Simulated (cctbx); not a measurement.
# What bonding does to the structure factors of MnBr₂

MnBr₂ in the trigonal space group P3̄m1; a = 3.899 Å and c = 7.205 Å. Static structure factors of the conventional cell, from a density by PBE in GPAW (a 450 eV cutoff and 6 × 6 × 3 k-points), are set against those of free spherical atoms at the same places. The cell and the atoms were relaxed with PBE first. The run is spin-polarised and started ferromagnetic. The right panel gives the relative changes of the structure factors for X-rays and for electrons, without the weakest reflections.

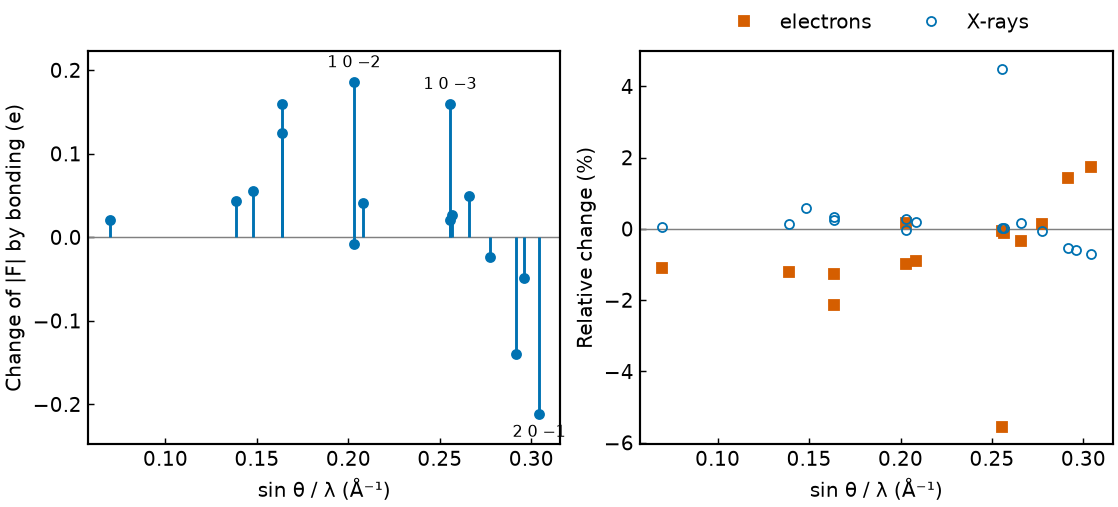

Among the reflections shown the largest change is on 2 0 −1: |F| goes from 30.16 to 29.95 e, a change of −0.7 %.

| reflection | d (Å) | free atoms (e) | crystal (e) | change (e) |
| --- | --- | --- | --- | --- |
| 001 | 7.205 | 41.00 | 41.02 | 0.021 |
| 002 | 3.602 | 32.06 | 32.10 | 0.044 |
| 100 | 3.376 | 9.38 | 9.44 | 0.056 |
| 101 | 3.057 | 36.63 | 36.75 | 0.125 |
| 1 0 −1 | 3.057 | 61.99 | 62.15 | 0.160 |
| 102 | 2.463 | 19.10 | 19.09 | −0.008 |
| 1 0 −2 | 2.463 | 66.55 | 66.74 | 0.186 |
| 003 | 2.401 | 19.81 | 19.85 | 0.041 |

Whether MnBr₂ takes this structure at room conditions isn't tested here.

Values given without a source come from calculations.

Wall times in the study that this comes from, which may hold more runs than are used here (MnBr2), all on 1 thread of Intel Xeon at 2.80GHz (Skylake/Cascade Lake), shared host:

| program | run | level | atoms | k-mesh | cutoff | wall time |
| --- | --- | --- | --- | --- | --- | --- |
| GPAW | SCF and density | PBE, spin-polarised | 3 | 6×6×3 | 450 eV | 39 s |
| cctbx | structure factors | – | – | – | – | 0.49 s |

Each time is that of one step. Some steps read the files of earlier runs, which need not all be listed here.
